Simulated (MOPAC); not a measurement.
# Frequency calculation, with input and output: C₂H₃ClSSi (part 1 of 2)

C₂H₃ClSSi, computed with MNDOD, closed shell (MOPAC 23.2.5).

The geometry was optimised with MNDOD.

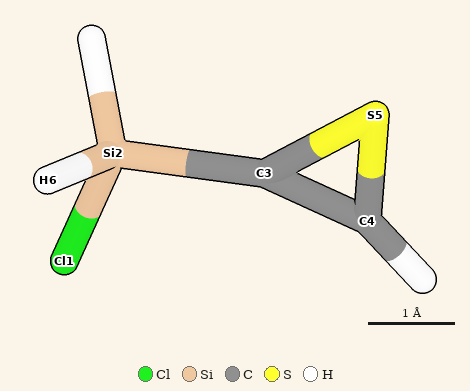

Fig. 1: The structure as given in the input (stick view, seen at a tilt; atoms are numbered from 1 in the order of the input). Bond lengths as drawn: Cl–Si 2.07 Å, C–C 1.33 Å, C–H 1.07 Å, C–S 1.80 to 1.86 Å, C–Si 1.81 Å and H–Si 1.41 Å.

Input (mol.mop):
```
MNDOD FORCE THERMO(298,398,100) AUX(PRECISION=9) THREADS=1
frequencies of C2H3ClSSi

Cl    -2.386916 1     0.859391 1     0.698908 1
Si    -0.441961 1     1.185890 1     0.062799 1
C      0.401581 1    -0.409282 1    -0.109082 1
C      0.502883 1    -1.737697 1    -0.052540 1
S      2.067422 1    -1.047559 1    -0.619753 1
H      0.212675 1     1.990255 1     1.021423 1
H     -0.484317 1     1.858342 1    -1.178310 1
H      0.076114 1    -2.697040 1     0.154348 1
```

Run on 1 thread of Arm Neoverse V1, 24 GiB of memory available, shared host.

Launch command:
```bash
mopac mol.mop
```

Output:
```
MOPAC v23.2.5
MNDOD CALCULATION RESULTS

 *  MNDOD      - The MNDOD Hamiltonian to be used
 *  FORCE      - FORCE CALCULATION SPECIFIED
 *  THREADS=1  - MULTI-THREADING NOT USED
 *  AUX        - OUTPUT AUXILIARY INFORMATION
 *  THERMO     - THERMODYNAMIC QUANTITIES TO BE CALCULATED
MNDOD FORCE THERMO(298,398,100) AUX(PRECISION=9) THREADS=1
 frequencies of C2H3ClSSi

   ATOM   CHEMICAL          X               Y               Z
  NUMBER   SYMBOL      (ANGSTROMS)     (ANGSTROMS)     (ANGSTROMS)

     1      Cl         -2.38691600  *   0.85939100  *   0.69890800  *
     2      Si         -0.44196100  *   1.18589000  *   0.06279900  *
     3       C          0.40158100  *  -0.40928200  *  -0.10908200  *
     4       C          0.50288300  *  -1.73769700  *  -0.05254000  *
     5       S          2.06742200  *  -1.04755900  *  -0.61975300  *
     6       H          0.21267500  *   1.99025500  *   1.02142300  *
     7       H         -0.48431700  *   1.85834200  *  -1.17831000  *
     8       H          0.07611400  *  -2.69704000  *   0.15434800  *

          CARTESIAN COORDINATES

    NO.       ATOM           X           Y           Z

     1        Cl         -2.3869      0.8594      0.6989
     2        Si         -0.4420      1.1859      0.0628
     3         C          0.4016     -0.4093     -0.1091
     4         C          0.5029     -1.7377     -0.0525
     5         S          2.0674     -1.0476     -0.6198
     6         H          0.2127      1.9903      1.0214
     7         H         -0.4843      1.8583     -1.1783
     8         H          0.0761     -2.6970      0.1543

           Empirical Formula: C2 H3 Cl Si S  =     8 atoms

      MOLECULAR POINT GROUP   :   Cs

      RHF CALCULATION, NO. OF DOUBLY OCCUPIED LEVELS = 14

          HEAT OF FORMATION =      36.666021 KCALS/MOLE

          CARTESIAN COORDINATE DERIVATIVES

   NUMBER  ATOM         X            Y            Z

     1      Cl     -0.011521     0.003253     0.005761
     2      Si     -0.003976    -0.004003     0.013173
     3       C      0.004179     0.000043    -0.014625
     4       C     -0.020460     0.020426    -0.012221
     5       S     -0.010999    -0.004482     0.018572
     6       H      0.007101    -0.013012    -0.017362
     7       H      0.013419     0.003536     0.001185
     8       H      0.022256    -0.005761     0.005516

 DIPOLE           X         Y         Z       TOTAL
 POINT-CHG.     0.087     0.890    -0.011     0.895
 HYBRID        -0.655     0.464    -0.014     0.803
 SUM           -0.569     1.354    -0.025     1.469

          GRADIENT NORM =   0.05795

          MOLECULAR WEIGHT =  122.64

          ROTATIONAL CONSTANTS IN CM(-1)

          A =    0.27893836   B =    0.03551715   C =    0.03182651

           PRINCIPAL MOMENTS OF INERTIA IN UNITS OF 10**(-40)*GRAM-CM**2

          A =      100.3591   B =      788.1825   C =      879.5810

          ORIENTATION OF MOLECULE IN FORCE CALCULATION

    NO.       ATOM         X         Y         Z

     1         Cl      -2.1610   -1.1708   -0.0041
     2         Si      -0.0888   -1.1708   -0.0041
     3          C       0.5043    0.5420   -0.0041
     4          C       0.3728    1.8689   -0.0128
     5          S       2.1241    1.4472    0.0157
     6          H       0.3581   -1.8485   -1.1598
     7          H       0.3584   -1.8483    1.1515
     8          H      -0.2425    2.7445   -0.0263

    FIRST DERIVATIVES WILL BE USED IN THE CALCULATION OF SECOND DERIVATIVES

          ESTIMATED TIME TO COMPLETE CALCULATION =        0.75 SECONDS

    FOR POINT-GROUP Cs   THERE ARE   2 UNIQUE SYMMETRY FUNCTIONS.

 STEP:   1 TIME =     0.01 SECS, INTEGRAL =      0.01 TIME LEFT: 172799.98
 STEP:   2 TIME =     0.02 SECS, INTEGRAL =      0.02 TIME LEFT: 172799.96
 STEP:   3 TIME =     0.01 SECS, INTEGRAL =      0.03 TIME LEFT: 172799.95
 STEP:   4 TIME =     0.02 SECS, INTEGRAL =      0.05 TIME LEFT: 172799.94
 STEP:   5 TIME =     0.01 SECS, INTEGRAL =      0.05 TIME LEFT: 172799.93
 STEP:   6 TIME =     0.02 SECS, INTEGRAL =      0.07 TIME LEFT: 172799.91
 STEP:   7 TIME =     0.02 SECS, INTEGRAL =      0.09 TIME LEFT: 172799.90
 STEP:   8 TIME =     0.01 SECS, INTEGRAL =      0.09 TIME LEFT: 172799.89
 STEP:   9 TIME =     0.02 SECS, INTEGRAL =      0.11 TIME LEFT: 172799.88
 STEP:  10 TIME =     0.02 SECS, INTEGRAL =      0.12 TIME LEFT: 172799.86
 STEP:  11 TIME =     0.01 SECS, INTEGRAL =      0.13 TIME LEFT: 172799.85
 STEP:  12 TIME =     0.02 SECS, INTEGRAL =      0.15 TIME LEFT: 172799.84
 STEP:  13 TIME =     0.02 SECS, INTEGRAL =      0.16 TIME LEFT: 172799.82
 STEP:  14 TIME =     0.01 SECS, INTEGRAL =      0.17 TIME LEFT: 172799.81
 STEP:  15 TIME =     0.02 SECS, INTEGRAL =      0.19 TIME LEFT: 172799.80
 STEP:  16 TIME =     0.01 SECS, INTEGRAL =      0.20 TIME LEFT: 172799.79
 STEP:  17 TIME =     0.01 SECS, INTEGRAL =      0.20 TIME LEFT: 172799.78
 STEP:  18 TIME =     0.02 SECS, INTEGRAL =      0.22 TIME LEFT: 172799.77
 STEP:  19                       INTEGRAL =      0.22 TIME LEFT: 172799.77
 STEP:  20                       INTEGRAL =      0.22 TIME LEFT: 172799.77
 STEP:  21                       INTEGRAL =      0.22 TIME LEFT: 172799.77
 STEP:  22 TIME =     0.01 SECS, INTEGRAL =      0.23 TIME LEFT: 172799.76
 STEP:  23 TIME =     0.01 SECS, INTEGRAL =      0.23 TIME LEFT: 172799.75
 STEP:  24 TIME =     0.02 SECS, INTEGRAL =      0.25 TIME LEFT: 172799.73

(To convert to Hartree/Bohr^2, multiply by (10^(-21) x N x a0^2)/(4.184 x 627.51) =  0.0642)

           FORCE MATRIX IN MILLIDYNES/ANGSTROM

                 Cl  1      Si  2       C  3       C  4       S  5       H  6
 ------------------------------------------------------------------------------
    Cl    1   3.610529
    Si    2   2.925021   9.263344
     C    3   0.347191   3.264577  15.420855
     C    4   0.026111   0.508465  10.762849  18.195560
     S    5   0.041708   0.347494   4.008562   4.420505   7.150971
     H    6   0.309126   3.057355   0.338656   0.021506   0.021995   3.345932
     H    7   0.309080   3.057765   0.339130   0.021766   0.022722   0.269457
     H    8   0.012550   0.078905   0.463161   6.382729   0.411027   0.009712

                  H  7       H  8
 ------------------------------
     H    7   3.345932
     H    8   0.009692   6.847050

          HEAT OF FORMATION =      36.666021 KCALS/MOLE

          ZERO POINT ENERGY      27.128 KCAL/MOL

           NORMAL COORDINATE ANALYSIS (Total motion = 1 Angstrom)

   Root No.       1         2         3         4         5         6         7         8

                 1 A"      1 A'      2 A'      2 A"      3 A'      4 A'      3 A"      4 A"

                  36.3     109.5     242.4     276.3     517.7     607.9     650.7     769.1

           1   -0.0004    0.0295   -0.0894    0.0001    0.0214   -0.1799    0.0001   -0.0000
           2    0.0002    0.1113   -0.0547   -0.0000   -0.0101    0.0028   -0.0000   -0.0000
           3    0.0654    0.0001   -0.0003   -0.0061    0.0000   -0.0005   -0.0152    0.0058
           4    0.0004    0.0320   -0.0648    0.0001   -0.0110    0.2226   -0.0003   -0.0001
           5   -0.0002   -0.0923   -0.0141   -0.0000    0.1202    0.0051    0.0001    0.0000
           6   -0.0745   -0.0005   -0.0008   -0.0065   -0.0000    0.0009    0.0523    0.0144
           7    0.0004    0.0477    0.1523   -0.0011    0.1445    0.0546    0.0003    0.0003
           8   -0.0002   -0.0979   -0.0674    0.0004   -0.0437    0.0326   -0.0001   -0.0001
           9   -0.0715    0.0007    0.0012    0.1809    0.0009    0.0002   -0.0600   -0.0522
          10    0.0008   -0.0795    0.0612    0.0003   -0.1123   -0.0570   -0.0000    0.0000
          11   -0.0004   -0.1083   -0.0725   -0.0001   -0.0807    0.0205    0.0000   -0.0000
          12   -0.1450    0.0012    0.0012   -0.0590   -0.0009    0.0002    0.0019   -0.0021
          13   -0.0005   -0.0431    0.0846    0.0001   -0.0156   -0.0034   -0.0000   -0.0000
          14    0.0002    0.0479    0.1324   -0.0001   -0.0482   -0.0282    0.0000    0.0000
          15    0.0898   -0.0003    0.0002   -0.0178    0.0001   -0.0004    0.0025    0.0018
          16   -0.0771   -0.0102   -0.1271   -0.0182   -0.0466    0.1764   -0.2988    0.3120
          17    0.0309   -0.1221   -0.0449    0.2200    0.0983    0.0146    0.1913    0.2922
          18   -0.1232    0.0019   -0.0077   -0.1468   -0.0080   -0.0047   -0.1900   -0.0401
          19    0.0785   -0.0090   -0.1265    0.0200   -0.0472    0.1774    0.3010   -0.3115
          20   -0.0315   -0.1242   -0.0462   -0.2206    0.0990    0.0137   -0.1922   -0.2923
          21   -0.1222   -0.0049    0.0045   -0.1455    0.0083    0.0048   -0.1857   -0.0424
          22    0.0014   -0.1622   -0.0329    0.0012   -0.2389   -0.0898   -0.0004   -0.0004
          23   -0.0006   -0.1663   -0.1366   -0.0004   -0.1760   -0.0052    0.0001    0.0001
          24   -0.2565    0.0018    0.0013   -0.1995   -0.0019    0.0007    0.0631    0.0651

   Root No.       9        10        11        12        13        14        15        16

                 5 A'      6 A'      5 A"      7 A'      8 A'      9 A'     10 A'      6 A"

                 803.6     870.0     904.5     958.9    1031.7    1044.4    1848.7    2386.4

           1   -0.0075   -0.0015   -0.0000   -0.0048    0.0008   -0.0016   -0.0005    0.0000
           2    0.0024    0.0039    0.0000    0.0043    0.0003   -0.0006   -0.0003   -0.0000
           3    0.0003   -0.0004    0.0002    0.0001    0.0000   -0.0000    0.0002   -0.0003
           4    0.0351   -0.0051    0.0000   -0.0302    0.0080   -0.0077   -0.0040    0.0002
           5    0.0817    0.0081   -0.0000   -0.0227   -0.0107    0.0169   -0.0166   -0.0001
           6   -0.0005    0.0002   -0.0032   -0.0002    0.0001   -0.0001   -0.0003   -0.0273
           7   -0.1241   -0.1507   -0.0002    0.0474    0.0118    0.0132    0.0226    0.0000
           8   -0.1372    0.0037    0.0001   -0.0014   -0.0102   -0.0097    0.3190    0.0000
           9   -0.0003   -0.0008    0.0411    0.0003    0.0001    0.0001   -0.0006   -0.0010
          10    0.1629   -0.1244    0.0007    0.0186   -0.0366   -0.0410    0.0596   -0.0000
          11   -0.1325   -0.0785   -0.0003    0.0088   -0.0264   -0.0238   -0.2456    0.0000
          12    0.0019   -0.0008   -0.1189    0.0002   -0.0001   -0.0002    0.0014   -0.0000
          13   -0.0475    0.1039   -0.0000   -0.0160   -0.0010    0.0017   -0.0302   -0.0000
          14    0.0248    0.0118    0.0000   -0.0018    0.0038    0.0035   -0.0030    0.0000
          15   -0.0005    0.0009    0.0072   -0.0002   -0.0000    0.0000   -0.0002   -0.0000
          16    0.0809    0.1590   -0.0097    0.3669   -0.1125    0.1281   -0.0209   -0.1589
          17    0.0920    0.1246   -0.0321    0.2285    0.1963   -0.1854   -0.0238    0.2410
          18    0.0062   -0.0031    0.0131    0.0045   -0.1589    0.1624    0.0227    0.3903
          19    0.0820    0.1582    0.0095    0.3671   -0.1143    0.1299   -0.0201    0.1545
          20    0.0912    0.1251    0.0321    0.2283    0.1970   -0.1862   -0.0246   -0.2393
          21   -0.0076    0.0054    0.0131   -0.0017    0.1567   -0.1601   -0.0242    0.3934
          22    0.1711   -0.1513   -0.0043   -0.0012    0.3030    0.2903    0.1523   -0.0000
          23   -0.1201   -0.0975    0.0017   -0.0072    0.2091    0.2069   -0.2591   -0.0000
          24    0.0025   -0.0013    0.7574    0.0002    0.0013    0.0012    0.0024    0.0002

   Root No.      17        18

                11 A'     12 A'

                2392.2    3527.4

           1   -0.0009    0.0000
           2    0.0002   -0.0000
           3    0.0001   -0.0000
           4   -0.0093   -0.0002
           5    0.0151   -0.0003
           6   -0.0002    0.0001
           7   -0.0002    0.0019
           8    0.0038    0.0092
           9    0.0000   -0.0000
          10    0.0001    0.0441
          11   -0.0017   -0.0696
          12    0.0002    0.0003
          13   -0.0000   -0.0008
          14    0.0000   -0.0005
          15   -0.0000    0.0000
          16    0.1485    0.0004
          17   -0.2264    0.0005
          18   -0.4049    0.0003
          19    0.1440    0.0002
          20   -0.2246    0.0007
          21    0.4071    0.0001
          22    0.0016   -0.5187
          23   -0.0010    0.7420
          24    0.0003   -0.0049

           MASS-WEIGHTED COORDINATE ANALYSIS (NORMAL COORDINATES)

   Root No.       1         2         3         4         5         6         7         8

                 1 A"      1 A'      2 A'      2 A"      3 A'      4 A'      3 A"      4 A"

                  36.3     109.5     242.4     276.3     517.7     607.9     650.7     769.1

           1   -0.0022    0.1533   -0.3965    0.0004    0.1198   -0.6483    0.0008   -0.0002
           2    0.0010    0.5779   -0.2426   -0.0002   -0.0567    0.0100   -0.0004   -0.0001
           3    0.3913    0.0003   -0.0013   -0.0456    0.0000   -0.0016   -0.1334    0.0536
           4    0.0023    0.1477   -0.2556    0.0004   -0.0548    0.7139   -0.0024   -0.0006
           5   -0.0010   -0.4263   -0.0557   -0.0000    0.5998    0.0164    0.0010    0.0004
           6   -0.3965   -0.0024   -0.0033   -0.0434   -0.0000    0.0027    0.4093    0.1183
           7    0.0015    0.1441    0.3930   -0.0047    0.4718    0.1144    0.0017    0.0015
           8   -0.0006   -0.2959   -0.1739    0.0019   -0.1426    0.0683   -0.0007   -0.0007
           9   -0.2491    0.0023    0.0031    0.7904    0.0029    0.0004   -0.3067   -0.2805
          10    0.0029   -0.2402    0.1579    0.0014   -0.3664   -0.1195   -0.0001    0.0001
          11   -0.0012   -0.3271   -0.1872   -0.0005   -0.2634    0.0429    0.0000   -0.0001
          12   -0.5048    0.0035    0.0031   -0.2576   -0.0031    0.0004    0.0098   -0.0111
          13   -0.0030   -0.2125    0.3570    0.0006   -0.0834   -0.0118   -0.0002   -0.0003
          14    0.0012    0.2366    0.5585   -0.0004   -0.2568   -0.0965    0.0001    0.0002
          15    0.5108   -0.0014    0.0008   -0.1271    0.0004   -0.0014    0.0210    0.0162
          16   -0.0777   -0.0089   -0.0951   -0.0231   -0.0441    0.1072   -0.4427    0.4858
          17    0.0312   -0.1069   -0.0336    0.2784    0.0929    0.0089    0.2835    0.4550
          18   -0.1243    0.0016   -0.0058   -0.1857   -0.0076   -0.0029   -0.2815   -0.0625
          19    0.0792   -0.0079   -0.0946    0.0253   -0.0446    0.1078    0.4459   -0.4850
          20   -0.0318   -0.1087   -0.0345   -0.2792    0.0936    0.0083   -0.2848   -0.4552
          21   -0.1233   -0.0043    0.0034   -0.1842    0.0078    0.0029   -0.2751   -0.0660
          22    0.0015   -0.1420   -0.0246    0.0015   -0.2259   -0.0546   -0.0005   -0.0006
          23   -0.0006   -0.1455   -0.1021   -0.0005   -0.1664   -0.0032    0.0002    0.0002
          24   -0.2587    0.0016    0.0010   -0.2525   -0.0017    0.0004    0.0935    0.1014

   Root No.       9        10        11        12        13        14        15        16

                 5 A'      6 A'      5 A"      7 A'      8 A'      9 A'     10 A'      6 A"

                 803.6     870.0     904.5     958.9    1031.7    1044.4    1848.7    2386.4
```

The MOPAC run behind this (8 atoms in its input) needed 0.28 s of wall time on one thread of Arm Neoverse V1. The machine was shared, so the time is rough.
